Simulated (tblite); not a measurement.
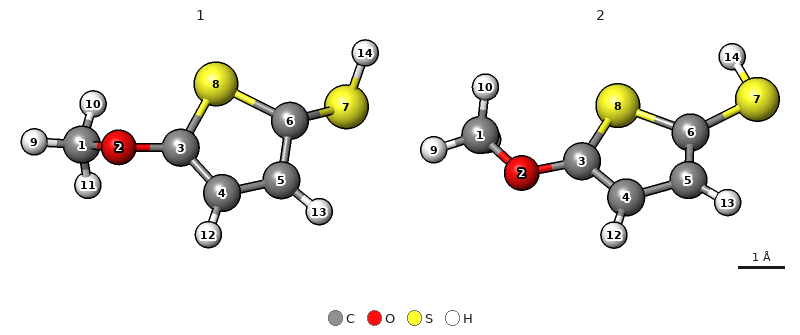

Two geometries of C₅H₆OS₂ (charge −1, multiplicity 2), drawn at one scale. One is the start of a relaxation, the other its converged end. A ball-and-stick model, seen from a free direction.

Theory: GFN2-xTB geometry optimisation, gas phase in tblite. 

**Which geometry has the lower energy?**

Structure 1 is the relaxed one. Over 138 geometry steps the energy falls by 71.7 kJ/mol. The atom that moves furthest after the best rigid fit is H11 (1.09 Å). By element the largest moves are H 1.09 Å, S 0.70 Å, O 0.70 Å, C 0.43 Å. Near-neighbour distances that change, for instance: C6–S7 1.716 → 1.790 Å, C5–C6 1.340 → 1.402 Å, C3–C4 1.433 → 1.375 Å, C4–C5 1.440 → 1.387 Å. Bond angles that change, for instance: O2–C3–S8 130.3° → 120.8°, O2–C3–C4 118.9° → 127.1°, C5–C6–S8 114.7° → 108.8°. Among other motions, torsion angles change about O2–C3 by about 60°.

Cost: a run of the GFN2-xTB geometry optimisation behind this (14 atoms in its input) took 0.81 s of wall time on one thread of Arm Neoverse V2, with a peak memory of 0.18 GiB. The host was shared with other jobs, which can slow a run.
